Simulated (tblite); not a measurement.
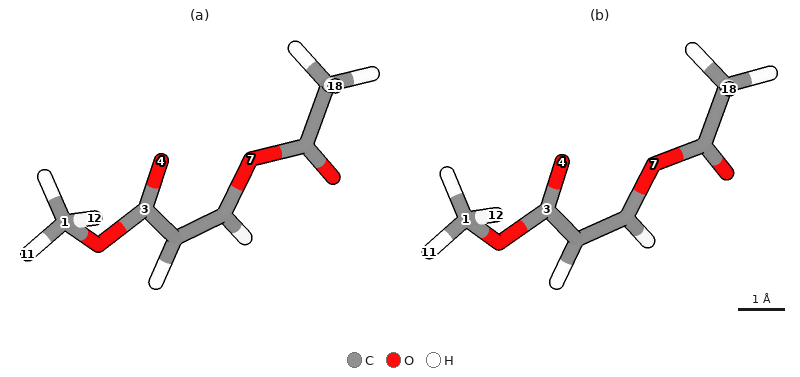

The structure of C₆H₈O₄ before (left) and after (right) a relaxation, at one scale.

Style: stick. Shown from a free direction.

The calculation used GFN2-xTB geometry optimisation, gas phase in tblite. 

What changed between the two?

Answer. The atom that moves furthest after the best rigid fit is an O atom (0.21 Å). By element the largest moves are O 0.21 Å, H 0.15 Å, C 0.08 Å. Near-neighbour distances that change, for instance: C–O 1.390 → 1.351 Å, C–O 1.445 → 1.419 Å, C–O 1.224 → 1.198 Å, C–H 1.095 → 1.077 Å. Among the angles between lasting bonds that change: O–C–O 127.8° → 123.2°, O–C–O 126.7° → 123.3°, C–C–O 123.9° → 126.8°. After 61 geometry steps the energy has fallen by 0.158 eV.

Timing: the GFN2-xTB geometry optimisation behind this (18 atoms in its input) needed 0.68 s on one thread of Arm Neoverse N1, with a peak memory of 0.18 GiB. The host was shared with other jobs.
